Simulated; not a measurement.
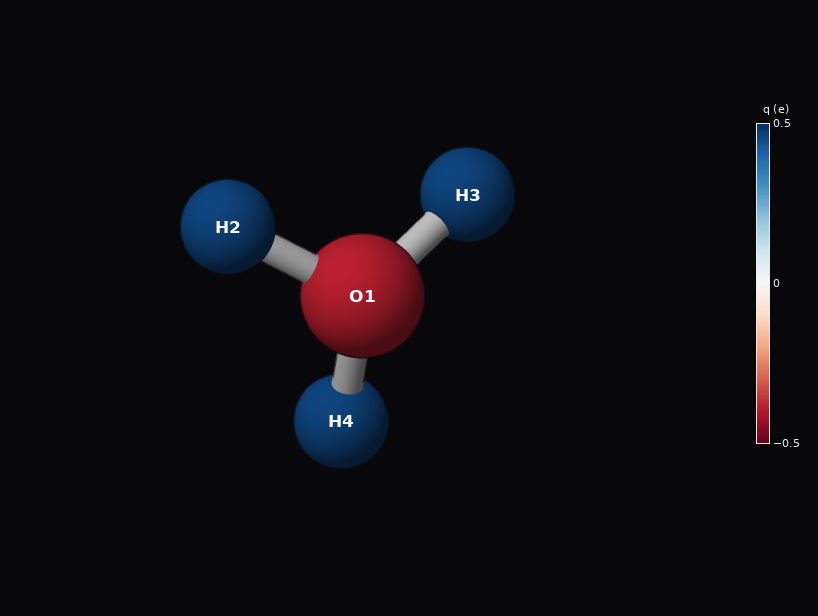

Atoms are coloured by their Mulliken charges. Charge +1, singlet. Computed geometry: PBE0-D4/def2-TZVP optimisation. No frequency run is at hand to confirm it as a minimum. Method: RKS PBE0-D4/def2-TZVP.

List the Mulliken charges.

```csv
atom,value (e)
O1,−0.39
H2,0.46
H3,0.46
H4,0.46
```

Mulliken values depend strongly on the basis set and can even reverse the polarity of a bond.

Time and hardware: the PBE0-D4/def2-TZVP relaxation behind this (4 atoms in its input) took 0.75 s on 2 threads of Intel Xeon 6975P-C. The host was shared, so the time is rough. The program was a development build.
